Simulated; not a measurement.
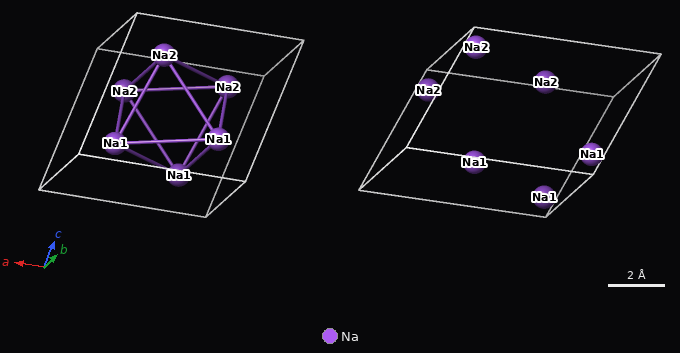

Two geometries of a crystal of Na (built on the O_12 type) (coarse preliminary run), drawn at one scale. One is the start of a relaxation, the other its converged end. Style: ball-and-stick. Shown: the conventional cell (2 times the calculation's cell), from a free direction. Lengths and directions refer to the drawn axes.

Computed with DFT PBE, scalar-relativistic, plane waves, PAW. Set-up: plane-wave cutoff 420 eV; k-point mesh 4 × 4 × 4; occupations gaussian; smearing width 0.1 eV; no spin polarisation; cell and atoms relaxed; force threshold 0.04 eV/Å; at most 70 steps.

> Which of the two is the end point?

The left one is the relaxed one. Case: O type (C2/m, No. 12). The largest moves relative to the cell, 1.15 Å, are those of Na1 and Na2. Na1 goes along [2 0 1]. Cell: a 7.306 → 6.523 Å (−10.7 %), b 4.637 → 3.880 Å (−16.3 %), c 5.722 → 6.254 Å (+9.3 %), β 117.7° → 110.3°. Volume −13.5 %. Among the contacts that change: Na1–Na2 1.556 → 3.658 Å, Na1–Na2 (another image) 5.732 → 3.647 Å, Na1–Na2 (another image) 4.500 → 3.684 Å, Na1–Na1 4.637 → 3.880 Å. New bonds form: Na1–Na2 (4.50 → 3.68 Å), Na1–Na2 (5.73 → 3.65 Å). The space group stays C2/m (No. 12). After 9 accepted moves (10 points after the start) the energy has fallen by 4.243 eV per cell of the calculation. The largest force component goes from 12 to 0.0052 eV/Å. Pressure: 8.98 GPa at the start and 0.05 GPa at the end. At 1 point the geometry stayed and the basis and grid were re-selected for the new cell (energy shift of 2.2 meV per cell of the calculation at most each time).

Timing: the PBE cell relaxation behind this (2 atoms in its input) took 11 s of wall time on one thread (processor not recorded). The program was a development build.
